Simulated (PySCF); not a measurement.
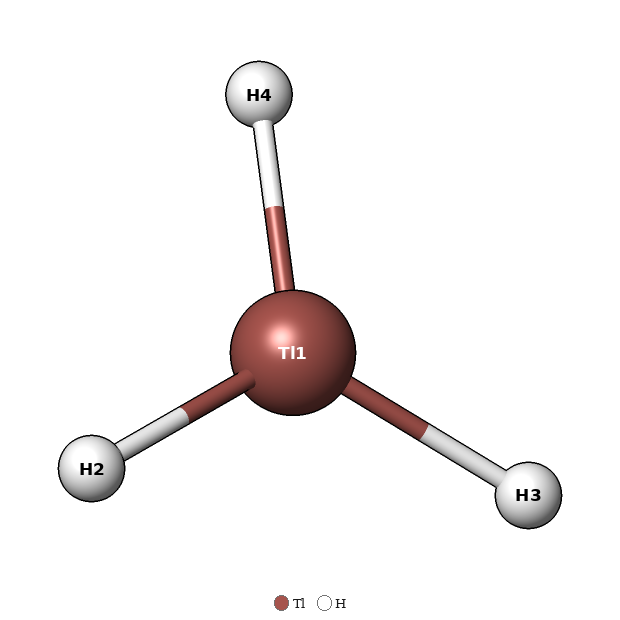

Harmonic vibrations computed with RKS-based PBE0, Tl def2-TZVP with ECP60, H def2-TZVP; scalar-relativistic core potentials; density fitting (PySCF 2.14.0) at a stationary point of the same level.

> How many imaginary frequencies does it have?

A minimum: no imaginary frequency, and the lowest mode lies at 498 cm⁻¹.

> List the wavenumbers.

6 modes: 498, 498, 665, 1812, 1812, 1825 cm⁻¹.

Time and hardware: the PySCF run behind this (4 atoms in its input) took 4.5 s of wall time on 4 threads (processor not recorded).
